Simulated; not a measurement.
# SiCl4 (SMILES Cl[Si](Cl)(Cl)Cl): the energy, rung by rung

SiCl4 has 5 atoms, charge 0, and is taken as a singlet. SMILES: `Cl[Si](Cl)(Cl)Cl`. The shape was relaxed beforehand at wB97X-V/def2-SVP.

Quantity: the adiabatic ionisation energy (to the doublet cation, shapes relaxed at wB97X-V/def2-SVP, no zero-point term), in eV. The values are calculated.

```
           level                    kind  program  value (eV)  less CCSD(T)/def2-SVP  CPU time (all runs)
     HF/def2-SVP            Hartree–Fock  unnamed       11.21                  +0.08                7.7 s
  SVWN5/def2-SVP                     LDA  unnamed       10.98                  -0.15                4.8 s
PBE0-D4/def2-SVP           global hybrid  unnamed       11.31                  +0.18                8.2 s
wB97M-V/def2-SVP  range-separated hybrid  unnamed       11.42                  +0.29                 29 s
 B2PLYP/def2-SVP           double hybrid  unnamed       11.20                  +0.07                 11 s
RPA@PBE/def2-SVP                     RPA  unnamed       10.83                  -0.30                 14 s
    MP2/def2-SVP     perturbation theory  unnamed       11.29                  +0.16                9.2 s
CCSD(T)/def2-SVP   coupled cluster or CI  unnamed       11.13                   0.00                 23 s
```

CCSD(T)/def2-SVP is the highest level here, not the true value. The values span 10.83 to 11.42 eV. CPU times are rough (shared hosts): they show what a rung costs within a factor of a few.

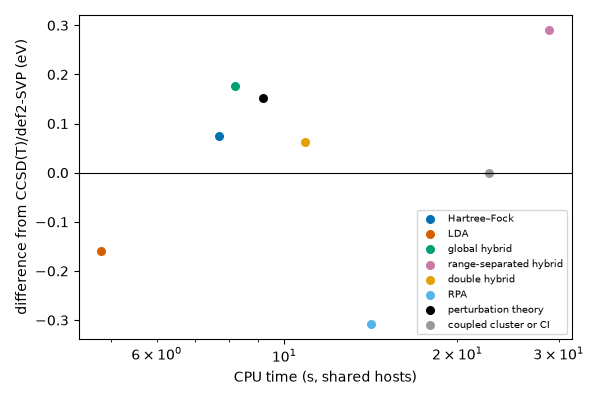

Difference from CCSD(T)/def2-SVP against processor time, one point a level.

Time and hardware: 16 timed runs behind this (inputs of 5 atoms) took 0.81 to 21 s of wall time each (median 5.1 s), on one thread of Intel Xeon Platinum 8375C (Ice Lake). Launch command of the longest: `dft run in.yaml --threads 1 --pin off --max-ram 3480MiB --events-out events.jsonl --progress --plain --runs-dir runs`. The machines were shared, and the program was a development build.
